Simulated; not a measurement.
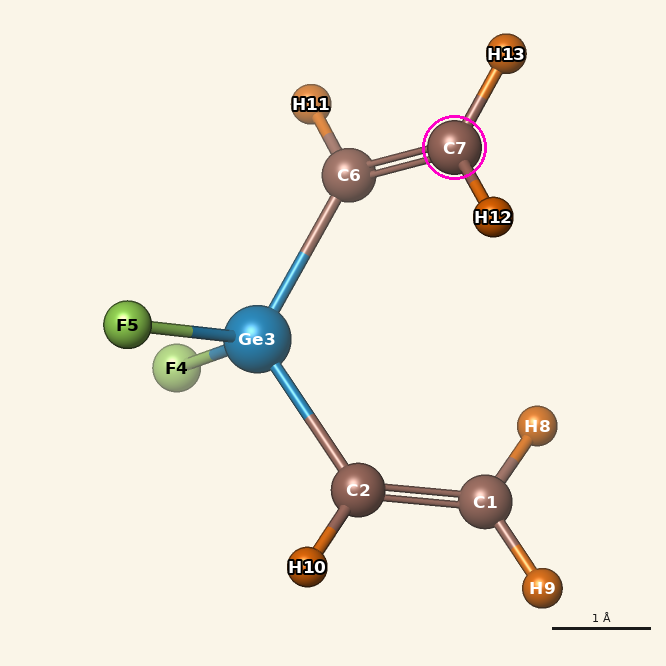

Orthographic view. Atoms fade into the background with distance from the viewer. The geometry was computed by an optimisation with PBE-D4/def2-SVP. No frequency run is at hand to confirm it as a minimum.

### Name the neighbours of the circled atom.

The circled atom is C7; it is bonded to C6, H12, H13.

### What is the shortest path along bonds from the circled atom to F5?

C7–C6–Ge3–F5, 3 bonds; through space the two are 3.86 Å apart.

### Which atom is farthest from the viewer?

F4, 1.7 Å behind the mean position.

### Of C6 and H11, which is nearer the viewer?

C6; the bond to H11 points away from the viewer, so it looks shorter than its 1.10 Å.

Cost: a run of the calculation behind this (13 atoms in its input) took 25 s of wall time on 8 threads of AMD EPYC. The host was shared, and the program was a development build.
